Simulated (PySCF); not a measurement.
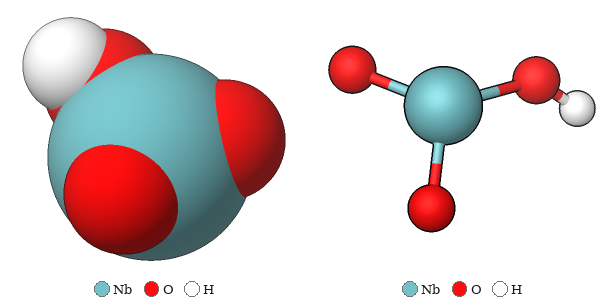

Both panels show the same species.

The species is neutral and a spin singlet.

Description:

The molecule is HNbO3. The point group is C1. Coordination: 1 Nb trigonal pyramidal; 1 O bent.

More results for the same structure follow; atom numbers are the same in all pictures, views and colours differ. Computed geometry: PBE0/def2-SVP with core potentials optimisation.

### Shape

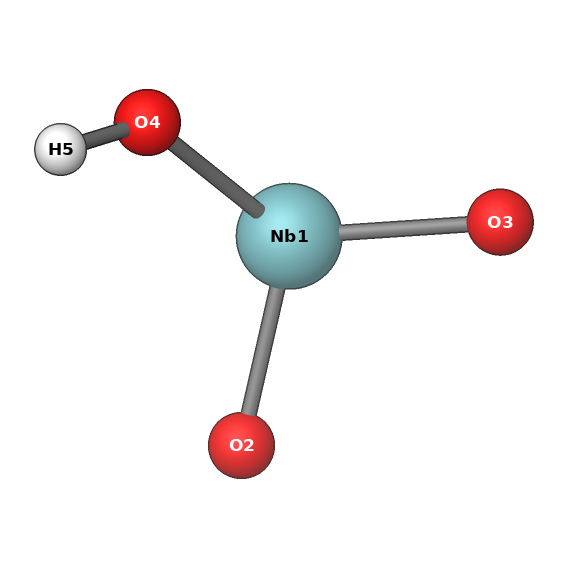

The atoms are numbered.

Which atoms are bonded, and how long are the bonds?

```tsv
bond	length (Å)
Nb1–O2	1.710
Nb1–O3	1.711
Nb1–O4	1.913
O4–H5	0.961
```

### Vibrations

Harmonic vibrations computed with RKS-based PBE0, Nb def2-SVP with ECP28, O def2-SVP, H def2-SVP; scalar-relativistic core potentials; density fitting (PySCF 2.14.0) at a stationary point of the same level.

How many vibrational modes are there, and where do they lie?

9 modes: 153, 197, 243, 343, 496, 731, 988, 1029, 3961 cm⁻¹.

### Thermal motion

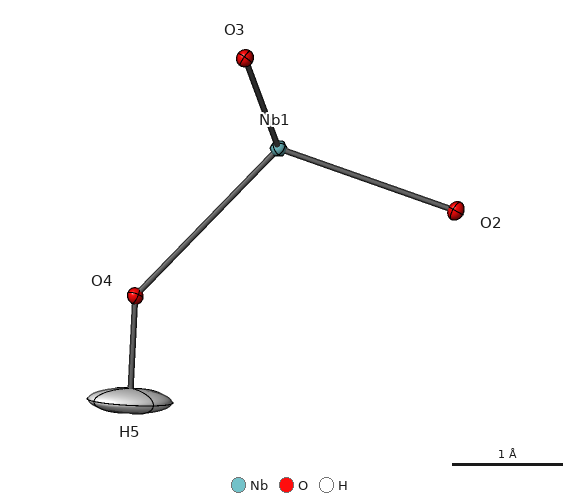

Displacement ellipsoids at the 50 % level, from the internal vibrations of the free molecule (harmonic, no overall translation or rotation; no half-axis is drawn under 0.075 Å). Vibrations computed with RKS-based PBE0, Nb def2-SVP with ECP28, O def2-SVP, H def2-SVP; scalar-relativistic core potentials; density fitting (PySCF 2.14.0). Temperature: 100 K.

Give the displacement parameters, one line for each set of equivalent atoms.

```
atom  U_eq (Å²)   rms amplitudes (Å)
 Nb1    0.00021  0.010, 0.011, 0.020
  O2     0.0019  0.030, 0.040, 0.057
  O3     0.0018  0.030, 0.041, 0.052
  O4     0.0018  0.033, 0.045, 0.048
  H5     0.0425  0.073, 0.205, 0.283
```

### Charges

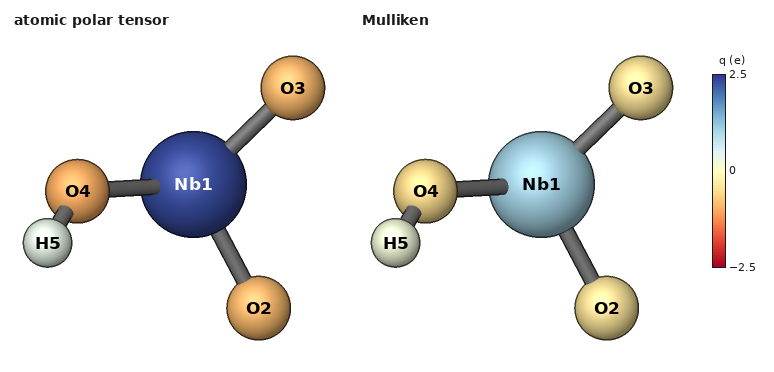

Atomic charges of one calculation by 2 schemes, on one colour scale. Level of theory: PBE0/def2-SVP, core potentials on Nb (PySCF 2.14.0).

Which scheme gives the most polar picture (largest mean size of the charges)?

The atomic polar tensor charges are the largest in size here.

On which atom do the schemes disagree most?

On Nb1 (from 1.05 to 2.30 e).

List the charges (e), one line for each set of equivalent atoms.

| atom | atomic polar tensor | Mulliken |
| --- | --- | --- |
| Nb1 | 2.30 | 1.05 |
| O2 | −0.84 | −0.39 |
| O3 | −0.86 | −0.39 |
| O4 | −0.98 | −0.49 |
| H5 | 0.37 | 0.22 |

Mulliken values depend strongly on the basis set and can even reverse the polarity of a bond. The search tried a few shapes and spins; others may lie lower.

Cost: the PySCF run behind this (5 atoms in its input) needed 1.9 min (wall time) on 2 threads of Intel Xeon at 2.6 GHz (Ice Lake). The host was shared, so the time is rough.
